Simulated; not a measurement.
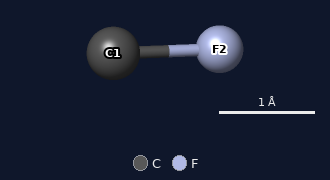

Figure 1. The structure as given in the input (ball-and-stick view, seen at a tilt; atoms are numbered from 1 in the order of the input).

**Run report: CF (charge +1), frequency calculation**

CF, charge +1, computed with CCSD(T)/cc-pVTZ, RHF.

The geometry was optimised with CCSD(T)/cc-pVTZ. Figures and captions count atoms from 1; the log counts them from 0 in places.

**Input**
```yaml
crystal:
  periodic: [false, false, false]
  atoms:
    - symbol: C
      position_ang: [0.496033, -0.162060, 0.255105]
    - symbol: F
      position_ang: [-0.496033, 0.162060, -0.255105]
basis:
  gaussian:
    orbitals: cc-pVTZ
total_charge: 1
correlation:
  method: ccsd_t
accuracy: high
scf:
  omitted_lower_state_checks: [cluster_reference]
phonons:
  temperatures: {t_min: 298.15, t_max: 298.15, t_step: 1}
```

Run on 1 thread of AMD EPYC (Zen 5), 64 GiB of memory available, shared host.

Run as:
```bash
dft run run.yaml --threads 1 --pin off --max-ram 3480MiB --events-out events.jsonl --progress --plain --runs-dir runs
```

**Log**
```
Functional definition: HF
  name "HF"
  exchange = exact_x
  correlation = 0
these checks for a lower state are left out or cut short: cluster_reference
913 factors; integrals over basis functions are off by at most 1.9e-9 eV
mean field evaluation 1: about -3720.5390 eV, gradient 5.8e1 eV
mean field evaluation 2: about -3720.5394 eV, gradient 5.8e1 eV
mean field evaluation 4: about -3725.1985 eV, gradient 2.5e0 eV
mean field evaluation 8: about -3725.2219 eV, gradient 1.1e-4 eV
mean field -3725.22193800 eV, -136.8993811753 hartree, gradient 5.8e-8 eV, S^2 0.000000; 0 other end points of the search recorded, 0 dependent functions left out
2 core orbitals not correlated: weight in the atoms' cores, before any rotation towards them, 1.000 or more for the frozen orbitals, at most 0.000 for the correlated occupied ones
reference -3725.22193800 eV, -136.8993811753 hartree; 5, 5 occupied and 53, 53 virtual orbitals, 913 factors
second order -9.52930652 eV of doubles, -0.00000000 eV of singles
cycle   1  -9.38566033 eV  change    1.4e-1 eV  update   9.8e-2
cycle   2  -9.73191031 eV  change   -3.5e-1 eV  update   3.6e-2
cycle   3  -9.85692224 eV  change   -1.3e-1 eV  update   2.0e-2
cycle   4  -9.83805213 eV  change    1.9e-2 eV  update   2.8e-3
cycle   5  -9.83873824 eV  change   -6.9e-4 eV  update   9.2e-4
cycle   6  -9.83880261 eV  change   -6.4e-5 eV  update   1.9e-4
cycle   7  -9.83871176 eV  change    9.1e-5 eV  update   4.4e-5
cycle   8  -9.83873507 eV  change   -2.3e-5 eV  update   1.3e-5
cycle   9  -9.83873321 eV  change    1.9e-6 eV  update   3.4e-6
cycle  10  -9.83873167 eV  change    1.5e-6 eV  update   9.8e-7
cycle  11  -9.83873244 eV  change   -7.7e-7 eV  update   3.7e-7
cycle  12  -9.83873238 eV  change    5.9e-8 eV  update   1.1e-7
cycle  13  -9.83873242 eV  change   -4.2e-8 eV  update   3.8e-8
cycle  14  -9.83873244 eV  change   -1.9e-8 eV  update   1.8e-8
cycle  15  -9.83873216 eV  change    2.8e-7 eV  update   9.1e-8
cycle  16  -9.83873212 eV  change    4.4e-8 eV  update   2.5e-8
cycle  17  -9.83873211 eV  change    9.8e-9 eV  update   9.1e-9
cycle  18  -9.83873210 eV  change    1.6e-9 eV  update   2.9e-9
cycle  19  -9.83873210 eV  change  -3.6e-11 eV  update  9.1e-10
perturbative correction -0.39788582 eV, -0.0146220344 hartree
the calculation of the forces begins
these checks for a lower state are left out or cut short: starts, cluster_reference, orbital_swaps, neighbouring_geometries, increment
913 factors; integrals over basis functions are off by at most 1.9e-9 eV
mean field evaluation 16: about -3725.2210 eV, gradient 1.3e-4 eV
mean field -3725.22193049 eV, -136.8993808993 hartree, gradient 8.3e-8 eV, S^2 0.000000; 0 other end points of the search recorded, 0 dependent functions left out
[... from here on the field's lines of each further geometry are left out, up to the last ...]
2 core orbitals not correlated: weight in the atoms' cores, before any rotation towards them, 1.000 or more for the frozen orbitals, at most 0.000 for the correlated occupied ones
reference -3725.22865019 eV, -136.8996278436 hartree; 5, 5 occupied and 53, 53 virtual orbitals, 913 factors
second order -9.52326817 eV of doubles, -0.00000000 eV of singles
cycle   1  -9.38253343 eV  change    1.4e-1 eV  update   9.8e-2
cycle   2  -9.72712708 eV  change   -3.4e-1 eV  update   3.6e-2
cycle   3  -9.85120837 eV  change   -1.2e-1 eV  update   2.0e-2
cycle   4  -9.83247416 eV  change    1.9e-2 eV  update   2.8e-3
cycle   5  -9.83316759 eV  change   -6.9e-4 eV  update   9.1e-4
cycle   6  -9.83323168 eV  change   -6.4e-5 eV  update   1.9e-4
cycle   7  -9.83314358 eV  change    8.8e-5 eV  update   4.3e-5
cycle   8  -9.83316710 eV  change   -2.4e-5 eV  update   1.2e-5
cycle   9  -9.83316571 eV  change    1.4e-6 eV  update   3.1e-6
cycle  10  -9.83316392 eV  change    1.8e-6 eV  update   9.0e-7
cycle  11  -9.83316470 eV  change   -7.9e-7 eV  update   3.4e-7
cycle  12  -9.83316457 eV  change    1.4e-7 eV  update   1.2e-7
cycle  13  -9.83316455 eV  change    1.2e-8 eV  update   4.2e-8
cycle  14  -9.83316459 eV  change   -3.2e-8 eV  update   2.1e-8
cycle  15  -9.83316446 eV  change    1.2e-7 eV  update   8.2e-8
cycle  16  -9.83316450 eV  change   -3.5e-8 eV  update   3.0e-8
cycle  17  -9.83316453 eV  change   -3.1e-8 eV  update   1.1e-8
cycle  18  -9.83316454 eV  change   -1.1e-8 eV  update   4.8e-9
cycle  19  -9.83316455 eV  change   -6.5e-9 eV  update   2.0e-9
cycle  20  -9.83316455 eV  change  -2.7e-10 eV  update  5.2e-10
perturbative correction -0.39646947 eV, -0.0145699845 hartree
the calculation of the forces begins
these checks for a lower state are left out or cut short: starts, cluster_reference, orbital_swaps, neighbouring_geometries, increment
913 factors; integrals over basis functions are off by at most 1.9e-9 eV
mean field evaluation 128: about -3725.2147 eV, gradient 7.7e-7 eV
mean field -3725.21469370 eV, -136.8991149524 hartree, gradient 8.2e-8 eV, S^2 0.000000; 0 other end points of the search recorded, 0 dependent functions left out
2 core orbitals not correlated: weight in the atoms' cores, before any rotation towards them, 1.000 or more for the frozen orbitals, at most 0.000 for the correlated occupied ones
reference -3725.21469370 eV, -136.8991149524 hartree; 5, 5 occupied and 53, 53 virtual orbitals, 913 factors
second order -9.53533234 eV of doubles, -0.00000000 eV of singles
cycle   1  -9.38876870 eV  change    1.5e-1 eV  update   9.9e-2
cycle   2  -9.73668171 eV  change   -3.5e-1 eV  update   3.6e-2
cycle   3  -9.86262536 eV  change   -1.3e-1 eV  update   2.0e-2
cycle   4  -9.84361938 eV  change    1.9e-2 eV  update   2.9e-3
cycle   5  -9.84429551 eV  change   -6.8e-4 eV  update   9.3e-4
cycle   6  -9.84436228 eV  change   -6.7e-5 eV  update   2.0e-4
cycle   7  -9.84426869 eV  change    9.4e-5 eV  update   4.6e-5
cycle   8  -9.84429266 eV  change   -2.4e-5 eV  update   1.3e-5
cycle   9  -9.84428982 eV  change    2.8e-6 eV  update   3.6e-6
cycle  10  -9.84428838 eV  change    1.4e-6 eV  update   1.1e-6
cycle  11  -9.84428909 eV  change   -7.1e-7 eV  update   4.0e-7
cycle  12  -9.84428902 eV  change    7.8e-8 eV  update   1.3e-7
cycle  13  -9.84428906 eV  change   -4.3e-8 eV  update   4.1e-8
cycle  14  -9.84428911 eV  change   -5.0e-8 eV  update   2.3e-8
cycle  15  -9.84428838 eV  change    7.3e-7 eV  update   8.4e-8
cycle  16  -9.84428839 eV  change   -1.1e-8 eV  update   2.9e-8
cycle  17  -9.84428834 eV  change    4.6e-8 eV  update   8.3e-9
cycle  18  -9.84428833 eV  change    6.0e-9 eV  update   2.8e-9
cycle  19  -9.84428834 eV  change   -1.4e-9 eV  update  7.5e-10
cycle  20  -9.84428834 eV  change   2.0e-10 eV  update  2.6e-10
perturbative correction -0.39930592 eV, -0.0146742217 hartree
the calculation of the forces begins
Total energy: -3735.45855593 eV, -137.2755699456 hartree
Atom 0 at     0.496033    -0.162060     0.255105 Å, force     0.000070    -0.000023     0.000036 eV/Å
Atom 1 at    -0.496033     0.162060    -0.255105 Å, force    -0.000070     0.000023    -0.000036 eV/Å
Dipole moment:     0.187668    -0.061314     0.096516 e Å
Vibrations: 1786.35 cm⁻¹, zero-point energy 0.110740 eV
Checks for a lower state left out: cluster_reference
```

**Results in brief**

```tsv
quantity	value
outcome	converged
total energy	−137.275570 hartree
SCF energy	−136.899381 hartree
MP2 energy	−137.249577 hartree
CCSD energy	−137.260948 hartree
correlation energy	−0.376189 hartree
(T) correction	−0.014622 hartree
basis functions	60
largest force	0.000 eV/Å
T1 diagnostic	0.021
SCF solution under orbital rotations	stable
zero-point energy	0.004070 hartree
wavenumbers, lowest and highest	1786 cm⁻¹
wall time	28 s
peak memory	0.28 GiB
```
